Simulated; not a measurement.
# C$_{2}$H$_{3}$AsO: what the fields show

The calculation's input:

```
crystal:
  periodic: [false, false, false]
  atoms:
    - {symbol: O, position_ang: [-0.433281, -1.914974, 0.573399]}
    - {symbol: C, position_ang: [-0.346013, -0.770394, 0.297150]}
    - {symbol: C, position_ang: [0.457401, 0.418711, 0.457121]}
    - {symbol: As, position_ang: [-1.083242, 0.709312, -0.854388]}
    - {symbol: H, position_ang: [1.491510, 0.407195, 0.126416]}
    - {symbol: H, position_ang: [0.278936, 0.980111, 1.370859]}
    - {symbol: H, position_ang: [-0.304011, 0.101937, -2.016157]}
basis:
  gaussian: {orbitals: def2-TZVPP}
hamiltonian: {xc: pbe0, dispersion: d4}
output: {orbitals: {seedname: orbitals}}
```

Run with:

```sh
dft run in.yaml --threads 2 --pin off --events-out ev --progress --plain --max-ram 4352MiB
```

Geometry: PBE0-D4/def2-TZVP.

Level of theory: RKS PBE0-D4/def2-TZVPP.

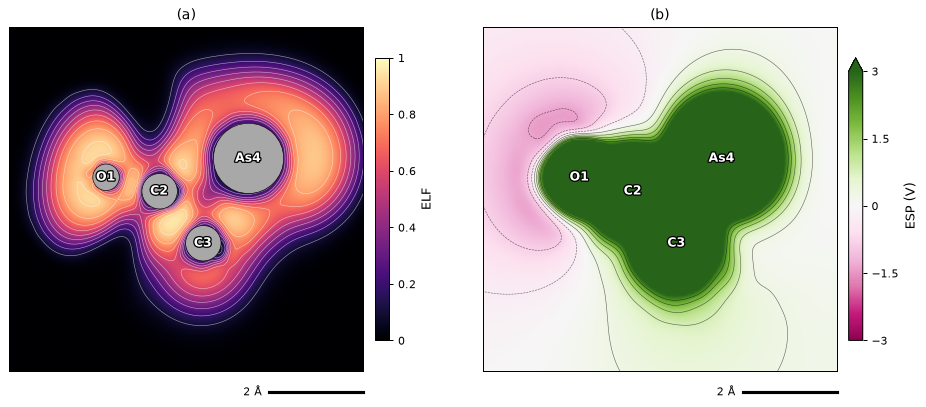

Figure 1. (a) ELF; (b) molecular electrostatic potential on the plane of atoms C2, As4 and C3. Grey discs cover the atomic cores in the ELF map.

What does the map show?

The plane passes through O, C and As nuclei.
C–O (1.18 Å): the ELF peaks at about 0.85 between the atoms: a short, multiple covalent bond.
C–C (1.44 Å): the ELF peaks at about 0.95 between the atoms; a covalent bond.
C–As (2.01 Å): the ELF peaks at about 0.80 between the atoms, as expected for a covalent bond.
The ELF also peaks beside O1 and As4, away from the bonds: lone-pair regions.
In this plane, outside the dense part of the molecule, the potential is most negative (−1.5 V) near O1.

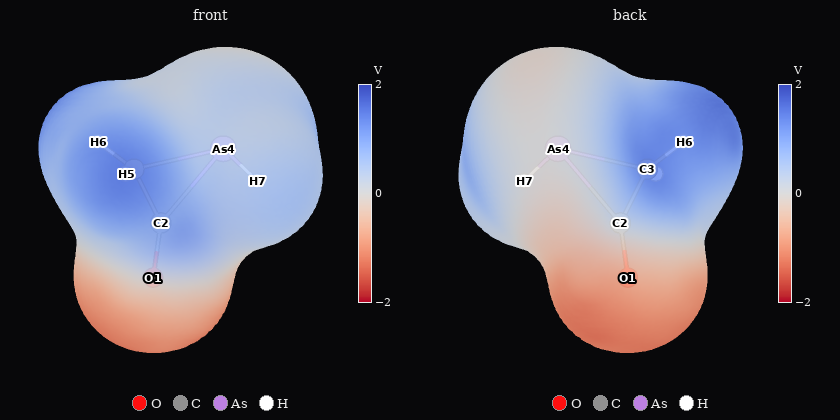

Figure 2. The electrostatic potential painted on the density surface at 0.002 e/bohr³, seen from the front and from behind; the colour scale runs from red (negative) to blue (positive).

Which sites attract a positive test charge, and which a negative one?

A positive charge is drawn to the negative regions and a negative charge to the positive ones. The most negative region (about −1.3 V) lies over O1, the most positive (about +1.5 V) over H6. O1 is a likely acceptor of a hydrogen bond.

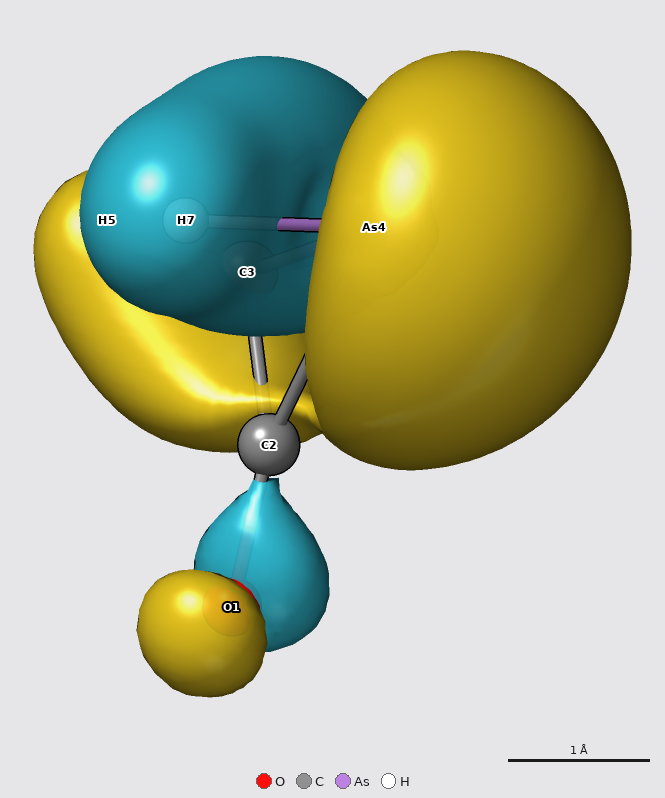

Figure 3. The HOMO−1 at ±0.1 Å⁻³ᐟ² (yellow and cyan are the two phases), seen at an oblique angle.

What is the character of this orbital?

It lies mainly on As4 (about 55 %) and C3 (about 25 %). Its energy is −8.21 eV.

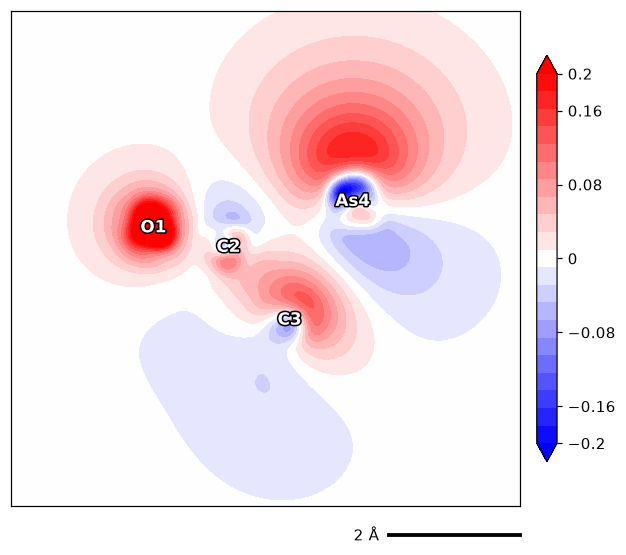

Figure 4. The LUMO on the plane of atoms C3, C2 and As4 (values in Å⁻³ᐟ²; the overall sign is arbitrary).

What is the character of this orbital?

It lies mainly on C2 (about 35 %), O1 (about 25 %), As4 (about 15 %) and C3 (about 10 %); π-antibonding (π*) across C2–O1. Its energy is −1.35 eV.

Cost: the PBE0-D4/def2-TZVPP single point behind this (7 atoms in its input) needed 3 s of wall time on 2 threads of Arm Neoverse V2. The host was shared, so the time is rough. The program was a development build.
